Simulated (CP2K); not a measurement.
**C3H4BN (SMILES C#C[BH2-][N+]#C) at GFN1-xTB**

What is the energy difference between two shapes of C3H4BN at GFN1-xTB? 

Program for the calculation: CP2K 2026.2.

## Step 1: The molecule

C3H4BN: 9 atoms, total charge 0, spin state singlet. SMILES: `C#C[BH2-][N+]#C`. The shape is that of a GFN2-xTB optimisation.

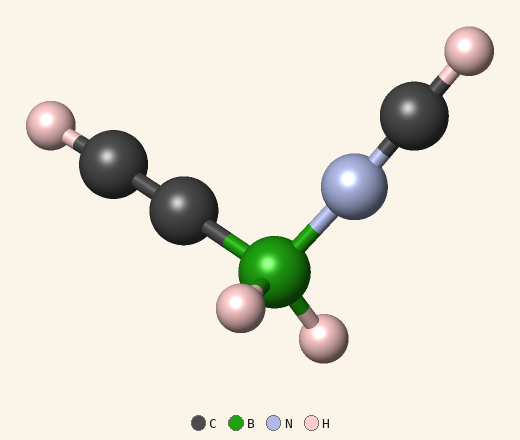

The structure, seen from a chosen angle (carbon dark grey, boron green, nitrogen light blue, hydrogen pink).

## Step 2: Energy and gradient at GFN1-xTB

The input, calc.inp:

```
&GLOBAL
  PROJECT_NAME calc
  RUN_TYPE ENERGY_FORCE
  PRINT_LEVEL MEDIUM
&END GLOBAL

&FORCE_EVAL
  METHOD QS
  &DFT
    ! Quickstep
    &QS
      METHOD XTB
      EPS_DEFAULT 1.0E-10
      &XTB
        GFN_TYPE 1
        CHECK_ATOMIC_CHARGES F
      &END XTB
    &END QS
    ! cluster boundary conditions
    &POISSON
      PERIODIC NONE
      POISSON_SOLVER ANALYTIC
    &END POISSON
    ! SCF settings
    &SCF
      SCF_GUESS ATOMIC
      EPS_SCF 1.0E-07
      MAX_SCF 30
      &OT
        MINIMIZER DIIS
        PRECONDITIONER FULL_SINGLE_INVERSE
      &END OT
      &OUTER_SCF
        EPS_SCF 1.0E-07
        MAX_SCF 8
      &END OUTER_SCF
    &END SCF
    &PRINT
      &MOMENTS
        PERIODIC F
        REFERENCE COM
        MAX_MOMENT 1
      &END MOMENTS
      &MO_CUBES
        NLUMO 5
        NHOMO -1
        WRITE_CUBE F
      &END MO_CUBES
      &HIRSHFELD OFF
      &END HIRSHFELD
    &END PRINT
  &END DFT
  ! structure
  &SUBSYS
    ! vacuum box
    &CELL
      ABC 12.8 11.5 11.3
      PERIODIC NONE
    &END CELL
    &COORD
      UNIT bohr
      C      2.9391288     1.9226641    -2.4937015
      C      1.8292927     0.3516969    -1.2930451
      B      0.4083887    -1.7115627     0.2561524
      N     -1.7979988    -0.4232987     1.2902105
      C     -3.4897005     0.6967798     2.0537544
      H      3.9442742     3.2689049    -3.5573527
      H      1.5940218    -2.4468930     2.0263722
      H     -0.3838223    -3.3811169    -1.0343227
      H     -5.0435845     1.7228066     2.7519137
    &END COORD
    &TOPOLOGY
      &CENTER_COORDINATES
      &END CENTER_COORDINATES
    &END TOPOLOGY
  &END SUBSYS
  ! extra output
  &PRINT
    &FORCES ON
    &END FORCES
  &END PRINT
&END FORCE_EVAL
```

The run is started by

```bash
$ OMP_NUM_THREADS=1 cp2k.psmp -i calc.inp -o calc.out
```

The log of the run:

```text
CP2K| version string:                                       CP2K version 2026.2
 CP2K| Input file name                                                  calc.inp

 GLOBAL| Basis set file name                                           BASIS_SET
 GLOBAL| Potential file name                                           POTENTIAL
 GLOBAL| Coordinate file name                                      __STD_INPUT__
 GLOBAL| Method name                                                        CP2K
 GLOBAL| Project name                                                       calc
 GLOBAL| Run type                                                   ENERGY_FORCE
 GLOBAL| FFT library                                                       FFTW3
 GLOBAL| Diagonalization library                                       ScaLAPACK
 GLOBAL| Global print level                                               MEDIUM
 GLOBAL| Total number of message passing processes                             1
 GLOBAL| Number of threads for this process                                    1
 GLOBAL| CPU model name                                 Intel(R) Xeon(R) 6975P-C

 CELL| Volume [angstrom^3]:                                          1663.360000
 CELL| Vector a [angstrom]:      12.800     0.000     0.000   |a| =    12.800000
 CELL| Vector b [angstrom]:       0.000    11.500     0.000   |b| =    11.500000
 CELL| Vector c [angstrom]:       0.000     0.000    11.300   |c| =    11.300000
 CELL| Angle (b,c), alpha [degree]:                                    90.000000
 CELL| Angle (a,c), beta  [degree]:                                    90.000000
 CELL| Angle (a,b), gamma [degree]:                                    90.000000
 CELL| Numerically orthorhombic:                                             YES
 CELL| Periodicity                                                          NONE

 GENERATE|  Preliminary Number of Bonds generated:                             0
 GENERATE|  Achieved consistency in connectivity generation.

 xTB| Parameter file                                             xTB1_parameters
 xTB| Basis expansion STO-NG                                                   6
 xTB| Basis expansion STO-NG for Hydrogen                                      4
 xTB| Repulsive pair potential accuracy                               0.1000E-09
 xTB| Repulsive enhancement factor                                      0.000000
 xTB| Halogen interaction potential                                            T
 xTB| Halogen interaction potential cutoff radius                         20.000
 xTB| Nonbonded interactions                                                   F
 xTB| vdW potential type:                                              DFTD3(BJ)
 xTB| D3 Dispersion: Parameter                                         dftd3.dat
 xTB| Huckel constants ks kp kd                        1.850     2.250     2.000
 xTB| Huckel constants ksp k2sh                                  2.080     2.850
 xTB| Mataga-Nishimoto exponent                                            2.000
 xTB| Repulsion potential exponent                                         1.500
 xTB| Coordination number scaling kcn(s) kcn(p) kc     0.006    -0.003    -0.005
 xTB| Electronegativity scaling                                           -0.007
 xTB| Halogen potential scaling kxr kx2                          1.300     0.440
 xTB| SCC mixer:                                                       AUTO
 xTB| tblite accuracy:                                                 1.000E+00
 xTB| tblite SCC mixer damping:                                            0.400
 xTB| tblite SCC mixer iterations:                                           250
 xTB| tblite SCC mixer memory:                                               250
 xTB| tblite SCC mixer solver:                                         GVD
 xTB| tblite SCC mixer omega0:                                         1.000E-02
 xTB| tblite SCC mixer min weight:                                     1.000E+00
 xTB| tblite SCC mixer max weight:                                     1.000E+05
 xTB| tblite SCC mixer weight factor:                                  1.000E-02

 vdW POTENTIAL|                                                   Pair Potential
 vdW POTENTIAL|          DFT-D3 (Version 3.1)
 vdW POTENTIAL|          Potential Form: S. Grimme et al, JCP 132: 154104 (2010)
 vdW POTENTIAL|          BJ Damping: S. Grimme et al, JCC 32: 1456 (2011)
 vdW POTENTIAL|          Cutoff Radius [Bohr]:                             15.00
 vdW POTENTIAL|          s6 Scaling Factor:                               1.0000
 vdW POTENTIAL|          a1 Damping Factor:                               0.6300
 vdW POTENTIAL|          s8 Scaling Factor:                               2.4000
 vdW POTENTIAL|          a2 Damping Factor:                               5.0000
 vdW POTENTIAL|          Cutoff for CN calculation:                   0.1000E-05

 ATOMIC KIND INFORMATION

  1. Atomic kind: C                                     Number of atoms:       3

     Orbital Basis Set                                             Carbon_STO-6G

       Number of orbital shell sets:                                           2
       Number of orbital shells:                                               2
       Number of primitive Cartesian functions:                               12
       Number of Cartesian basis functions:                                    4
       Number of spherical basis functions:                                    4
       Norm type:                                                              2

[... 112 lines left out ...]
 Number of orbital functions:                                                 28
 Number of independent orbital functions:                                     28

 SCF WAVEFUNCTION OPTIMIZATION

  ----------------------------------- OT ---------------------------------------
  Minimizer      : DIIS                : direct inversion
                                         in the iterative subspace
                                         using   7 DIIS vectors
                                         safer DIIS on
  Preconditioner : FULL_SINGLE_INVERSE : inversion of
                                         H + eS - 2*(Sc)(c^T*H*c+const)(Sc)^T
  Precond_solver : DEFAULT
  stepsize       :    0.08000000                  energy_gap     :    0.08000000
  eps_taylor     :   0.10000E-15                  max_taylor     :             4
  ----------------------------------- OT ---------------------------------------

  Step     Update method      Time    Convergence         Total energy    Change
  ------------------------------------------------------------------------------
     1 OT DIIS     0.80E-01    0.0     0.15213418       -12.8511673300 -1.29E+01
     2 OT DIIS     0.80E-01    0.0     0.20125511       -12.5668475674  2.84E-01
     3 OT DIIS     0.80E-01    0.0     0.07715798       -12.9041469302 -3.37E-01
[... 15 lines of this table left out ...]
    19 OT DIIS     0.80E-01    0.0     0.00000007       -12.9429591213 -6.95E-13

  *** SCF run converged in    19 steps ***

  Core Hamiltonian energy:                                    -13.26147486071723
  Repulsive potential energy:                                   0.30650361709046
  Electronic energy:                                            0.01455501546684
  DFTB3 3rd order energy:                                       0.00009728023682
  Dispersion energy:                                           -0.00264017337322
  Correction for halogen bonding:                               0.00000000000000

  Total energy:                                               -12.94295912129633

  outer SCF iter =    1 RMS gradient =   0.68E-07 energy =        -12.9429591213
  outer SCF loop converged in   1 iterations or   19 steps

 MULLIKEN POPULATION ANALYSIS

  # Atom   Element   Kind        Atomic population                    Net charge
       1     C          1                 4.115521                     -0.115521
       2     C          1                 4.101149                     -0.101149
       5     C          1                 3.836706                      0.163294
[... 5 lines of this table left out ...]
       9     H          4                 0.902513                      0.097487
 # Total charge                          24.000000                      0.000000

 TB_DIPOLE| Dipole type                                             non-periodic
 TB_DIPOLE| Ref. Point [Bohr]      12.56223304      11.08247469      11.08297814
 TB_DIPOLE| Moment [a.u.]          -1.39806342       0.42561522       0.77841740
 TB_DIPOLE| Moment [Debye]         -3.55352243       1.08180587       1.97853949
 TB_DIPOLE| Derivative [a.u.]       0.00000000       0.00000000       0.00000000

 -------------------------------------------------------------------------------
 ----                             MULTIGRID INFO                            ----
 -------------------------------------------------------------------------------
 total grid count     :          2756              cutoff [a.u.]            1.00

 PW_GRID| Information for grid number                                          2
 PW_GRID| Cutoff [a.u.]                                                      1.0
 PW_GRID| spherical cutoff:                                                   NO
 PW_GRID|   Bounds   1             -6       5                Points:          12
 PW_GRID|   Bounds   2             -4       4                Points:           9
 PW_GRID|   Bounds   3             -4       4                Points:           9
 PW_GRID| Volume element (a.u.^3)   11.55         Volume (a.u.^3)     11224.9098
 PW_GRID| Grid span                                                    FULLSPACE

 POISSON| Solver                                                        ANALYTIC
 POISSON| Periodicity                                                       NONE

  Eigenvalues of the occupied subspace spin            1
 ---------------------------------------------
      -0.82753156     -0.67025131     -0.61581298     -0.59589765
      -0.57587368     -0.57574304     -0.54133468     -0.50547700
      -0.45357887     -0.44696080     -0.42240126     -0.40853570
 Fermi Energy [eV] :  -11.116822

 ENERGY| Total FORCE_EVAL ( QS ) energy [hartree]            -12.942959121296484

 FORCES| Atomic forces [hartree/bohr]
 FORCES|   Atom     x               y               z               |f|
 FORCES|      1  2.72628488E-04 -3.12236086E-04 -7.46101990E-05   4.21170212E-04
 FORCES|      2  7.29162682E-05 -3.87594749E-03  1.10527933E-03   4.03111996E-03
 FORCES|      3  2.09311695E-02 -5.80074351E-03 -1.18840128E-02   2.47586801E-02
[... 6 lines of this table left out ...]
 FORCES| Sum    -9.02056208E-17  1.93421668E-16  2.49366500E-16
 FORCES| Total atomic force                                       3.28226517E-16

 MEMORY| Estimated peak process memory [MiB]                                 202

 -------------------------------------------------------------------------------
 ----                             MULTIGRID INFO                            ----
 -------------------------------------------------------------------------------
 total grid count     :          8090              cutoff [a.u.]            1.00

 -------------------------------------------------------------------------------
 -                                                                             -
 -                                T I M I N G                                  -
 -                                                                             -
 -------------------------------------------------------------------------------
 SUBROUTINE                       CALLS  ASD         SELF TIME        TOTAL TIME
                                MAXIMUM       AVERAGE  MAXIMUM  AVERAGE  MAXIMUM
 CP2K                                 1  1.0    0.005    0.005    0.162    0.162
 qs_forces                            1  2.0    0.000    0.000    0.107    0.107
 qs_energies                          1  3.0    0.000    0.000    0.106    0.106
 scf_env_do_scf                       1  4.0    0.000    0.000    0.099    0.099
 scf_env_do_scf_inner_loop           19  5.0    0.001    0.001    0.092    0.092
 qs_scf_new_mos                      19  6.0    0.000    0.000    0.085    0.085
 qs_scf_loop_do_ot                   19  7.0    0.000    0.000    0.085    0.085
 ot_scf_mini                         19  8.0    0.000    0.000    0.081    0.081
 dbcsr_multiply_generic             423 11.0    0.005    0.005    0.076    0.076
 ot_mini                             19  9.0    0.000    0.000    0.052    0.052
 qs_init_subsys                       1  2.0    0.001    0.001    0.050    0.050
 qs_ot_get_derivative                19 10.0    0.000    0.000    0.044    0.044
 qs_dispersion_pairpot_init           1  3.0    0.043    0.043    0.043    0.043
 make_m2s                           846 12.0    0.002    0.002    0.038    0.038
 qs_ot_get_derivative_diag           18 11.0    0.000    0.000    0.033    0.033
 -------------------------------------------------------------------------------

 -------------------------------------------------------------------------------
```

Wall time 1 s (1 thread of Intel Xeon 6975P-C (Granite Rapids), shared host); peak memory 0.2 GiB.

(Part 1 of 2 ends here.)
